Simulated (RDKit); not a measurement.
## Geometry relaxation, with input and output: CH3NSi

The run: geometry relaxation of CH3NSi. Method and program: UFF (RDKit 2026.09.1).

The geometry comes from this level: GFN2-xTB.

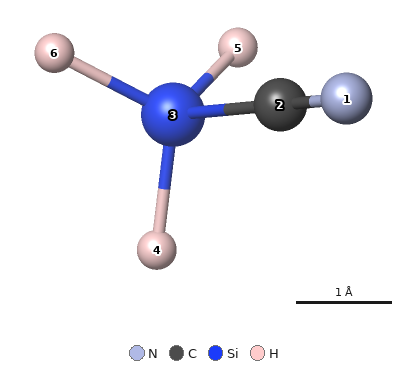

*The structure as given in the input (ball-and-stick view, seen at a tilt; atoms are numbered from 1 in the order of the input).*

The input (run.py):
```python
# UFF minimise with RDKit
import json
import numpy as np
from rdkit import Chem
from rdkit.Chem import AllChem
from rdkit.Chem import rdDetermineBonds

m = Chem.MolFromXYZFile("mol.xyz")
rdDetermineBonds.DetermineBonds(m, charge=0)
print("perceived SMILES:", Chem.MolToSmiles(Chem.RemoveHs(m)))
symbols = [a.GetSymbol() for a in m.GetAtoms()]
start = m.GetConformer().GetPositions().copy()

ff = AllChem.UFFGetMoleculeForceField(m)
e0 = ff.CalcEnergy()
print(f"start   E = {e0:.5f} kcal/mol")
path, flag, n = [], 1, 0
while flag and n < 2000:
    flag = ff.Minimize(maxIts=20, forceTol=0.0001)
    n += 20
    path.append((n, ff.CalcEnergy(), m.GetConformer().GetPositions().tolist()))
    print(f"{n:5d}   E = {path[-1][1]:.5f} kcal/mol")
print("converged" if flag == 0 else "iteration limit reached")
final = m.GetConformer().GetPositions()
for a, p in zip(symbols, final):
    print(f"{a:<2} {p[0]:11.5f} {p[1]:11.5f} {p[2]:11.5f}")
print(f"energy gained {e0 - path[-1][1]:.4f} kcal/mol")
json.dump(dict(symbols=symbols, start=start.tolist(), start_energy=e0, energy=path[-1][1], final=final.tolist(), path=path, success=flag == 0), open("results.json", "w"))
```

File mol.xyz:
```
6

N      1.083570    -1.867120     1.055850
C      0.565540    -0.977450     0.553870
Si    -0.274290     0.473010    -0.267390
H     -1.411060    -0.077300    -1.003100
H      0.722760     1.077500    -1.148040
H     -0.686530     1.371360     0.808800
```

Run as:
```bash
python run.py
```

What the program printed:
```
perceived SMILES: N#C[SiH3]
start   E = 1.12320 kcal/mol
   20   E = -0.11299 kcal/mol
   40   E = -0.11299 kcal/mol
converged
N      1.08727    -1.88011     1.06648
C      0.56731    -0.98101     0.55646
Si    -0.24870     0.43005    -0.24395
H     -1.41052    -0.04608    -1.00924
H      0.69906     1.09291    -1.15201
H     -0.69443     1.38424     0.78225
energy gained 1.2362 kcal/mol
```

Trajectory as extended XYZ (Å, eV, eV/Å), 2 frames, from step=20 to step=40:
```
6
Properties=species:S:1:pos:R:3 step=20 energy=-0.00490
N     1.0873   -1.8801    1.0665
C     0.5673   -0.9810    0.5565
Si   -0.2487    0.4300   -0.2440
H    -1.4105   -0.0461   -1.0092
H     0.6991    1.0929   -1.1520
H    -0.6944    1.3842    0.7823
6
Properties=species:S:1:pos:R:3 step=40 energy=-0.00490
N     1.0873   -1.8801    1.0665
C     0.5673   -0.9810    0.5565
Si   -0.2487    0.4300   -0.2440
H    -1.4105   -0.0461   -1.0092
H     0.6991    1.0929   -1.1520
H    -0.6944    1.3842    0.7823
```

Results in brief:

| quantity | value |
| --- | --- |
| outcome | converged |
| total energy | −0.000180 hartree |
| hardware | 1 thread of Intel Xeon @ 2.50GHz (Skylake/Cascade Lake), 16 GiB of memory available, shared host |
| peak memory | 0.075 GiB |

Timing: the RDKit run behind this (6 atoms in its input) took 0.2 s (wall time) on one thread of Intel Xeon Platinum 8259CL (Skylake/Cascade Lake). The machine was shared, so the time is rough.
